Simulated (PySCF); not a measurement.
# EPR calculation of C8H9O

- system: C8H9O, multiplicity 2
- method: UKS B3LYP, pcH-1 on C H O, non-relativistic, mean-field spin-orbit, GIAO (PySCF 2.14.0)

It belongs to a series of runs on one base structure; here: H added to sp2 C.

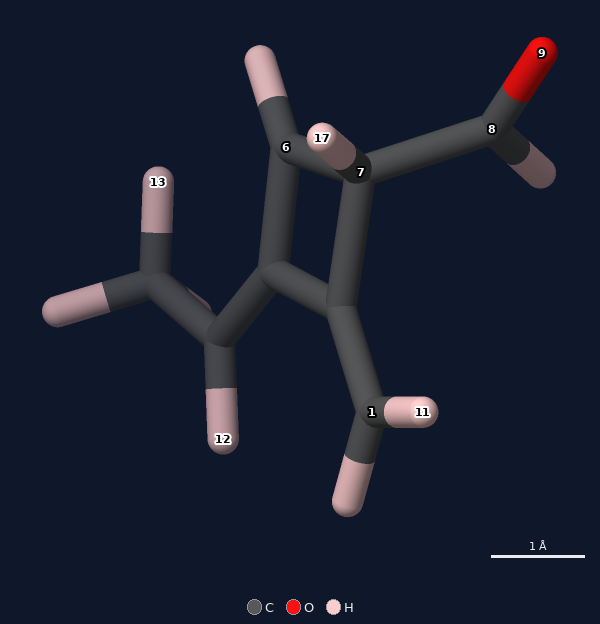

Fig. 1: The structure (stick view, seen at a tilt; atoms are numbered from 1 in the order of the input).

## The input
```
{"job": {"kind": "epr", "basis": "pcH-1"}, "charge": 0, "multiplicity": 2}
C     -0.969899     2.118840    -0.610337
C     -0.633415     1.005317     0.008695
C      0.472229     0.027646    -0.051734
C      1.577419    -0.077035    -0.848893
C      2.582007    -1.161654    -0.732525
C     -0.073439    -0.693626     1.014523
C     -1.277964     0.204554     1.140155
C     -2.537220    -0.511198     0.746189
O     -3.483942    -0.695809     1.458382
H     -0.359828     2.536686    -1.393461
H     -1.864260     2.660091    -0.350679
H      1.745206     0.671762    -1.608934
H      2.303955    -1.871930     0.040646
H      3.562896    -0.745814    -0.493912
H      2.683907    -1.688752    -1.682883
H      0.188674    -1.585563     1.546949
H     -1.420685     0.716368     2.095141
H     -2.504401    -0.903566    -0.288978
```

The first line tells a small driver script what to run in PySCF; the rest is the geometry in Å.

Run as:
```bash
OMP_NUM_THREADS=1 python <driver script> task.json out
```

## Log
```
UKS, coarse grid
  cycle   1  E = -385.24157950  |g| = 6.16e-01
  cycle   2  E = -384.59785805  |g| = 1.39e+00
  cycle   3  E = -385.37583600  |g| = 2.09e-01
  cycle   4  E = -385.39738458  |g| = 6.59e-02
  cycle   5  E = -385.39922908  |g| = 3.61e-02
  cycle   6  E = -385.39984426  |g| = 1.05e-02
  cycle   7  E = -385.39993276  |g| = 4.83e-03
  cycle   8  E = -385.39995626  |g| = 2.94e-03
  cycle   9  E = -385.39996501  |g| = 1.44e-03
  cycle  10  E = -385.39996653  |g| = 5.56e-04
UKS, final grid
  cycle   1  E = -385.39988582  |g| = 7.20e-04
  cycle   2  E = -385.39988548  |g| = 1.33e-03
  cycle   3  E = -385.39988626  |g| = 1.99e-04
  cycle   4  E = -385.39988631  |g| = 1.51e-04
  cycle   5  E = -385.39988637  |g| = 9.75e-05
  cycle   6  E = -385.39988638  |g| = 1.97e-05
E = -385.39988638 Eh   <S^2> = 0.7824 (exact 0.7500)
g shifts (ppm)      1          2          3
  rmc          -145       -145       -145
  gc              2         32         28
  oz_so          38        555        961
  total        -105        442        844
hyperfine (MHz)  atom isotope    a_iso     a_fc   dipolar eigenvalues
    0   13C      -7.14      -7.14    -12.28      5.60      6.68
    1   13C      13.34      13.34     -2.99     -2.69      5.68
    2   13C     -48.93     -48.93    -25.52      8.41     17.11
    3   13C      53.59      53.59    -51.41    -49.90    101.31
    4   13C     -20.64     -20.64     -1.47      0.50      0.98
    5   13C      61.47      61.47    -50.61    -48.61     99.23
    6   13C     -21.66     -21.66     -1.94      0.92      1.02
    7   13C      46.89      46.89     -3.45     -2.38      5.83
    8   17O      -0.71      -0.71     -6.83      1.84      4.99
    9    1H       5.08       5.08     -3.54     -1.40      4.93
   10    1H       5.39       5.39     -2.20     -1.04      3.24
   11    1H     -40.98     -40.98    -24.35     -0.77     25.12
   12    1H       1.75       1.75     -3.27     -1.17      4.43
   13    1H      69.13      69.13     -3.51     -2.37      5.88
   14    1H      64.92      64.92     -3.49     -2.39      5.88
   15    1H     -40.00     -40.00    -22.61     -0.86     23.47
   16    1H      64.04      64.04     -2.87     -2.50      5.37
   17    1H       0.85       0.85     -2.89     -1.40      4.29
```

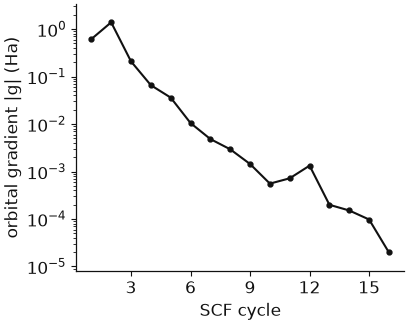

Fig. 2: Convergence of the self-consistent field: orbital gradient |g| against the SCF cycle. All cycles printed in the log are drawn one after another.

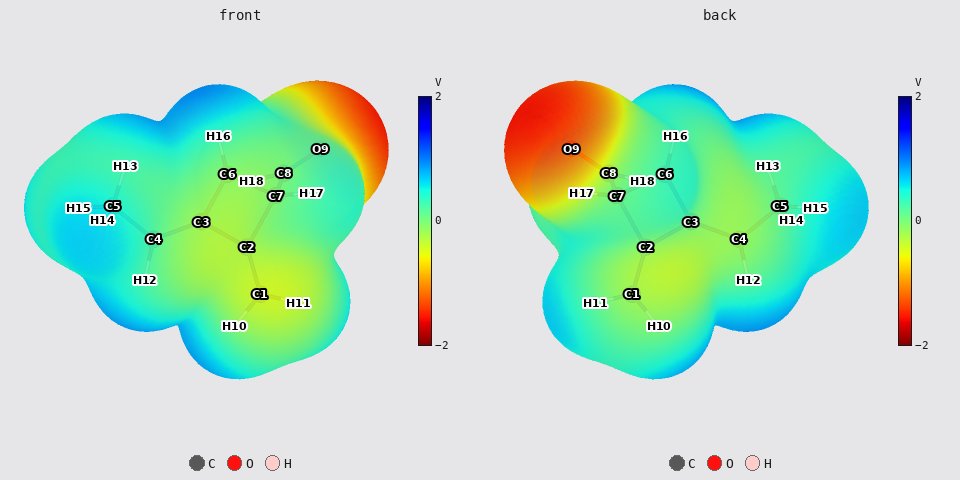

Fig. 3: The electrostatic potential painted on the density surface at 0.001 e/bohr³, seen at a tilt and from behind; red is negative and blue positive.

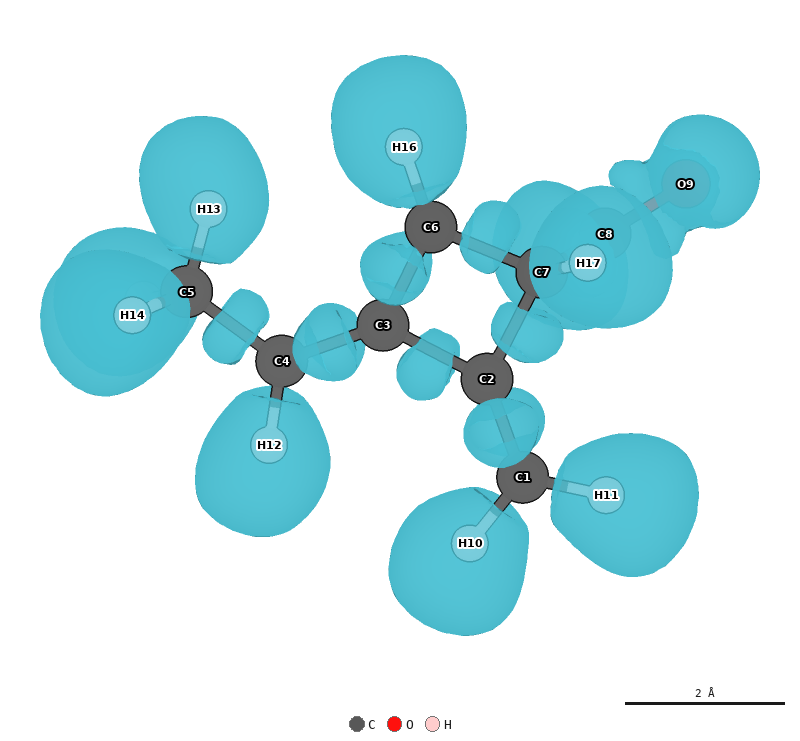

Fig. 4: Isosurface of the electron localisation function at 0.75 (cyan), seen face on. Only the valence region is drawn (cores and ρ < 0.01 e/Å³ removed). Values along some short contacts: C–O (1.20 Å): the ELF peaks at about 0.85 between the atoms (a double or triple bond). C–C (1.32 Å): the ELF peaks at about 0.95 between the atoms; a double or triple bond.

## Results in brief

| quantity | value |
| --- | --- |
| outcome | converged |
| total energy | −385.399886 hartree |
| ⟨S²⟩ | 0.782 |
| isotropic g | 2.0027 |
| hardware | 1 CPU thread, shared host |
| wall time | 1.8 min |
| peak memory | 1.1 GiB |

Hardware used: one thread of Arm Neoverse V1. The machine was shared with other jobs.
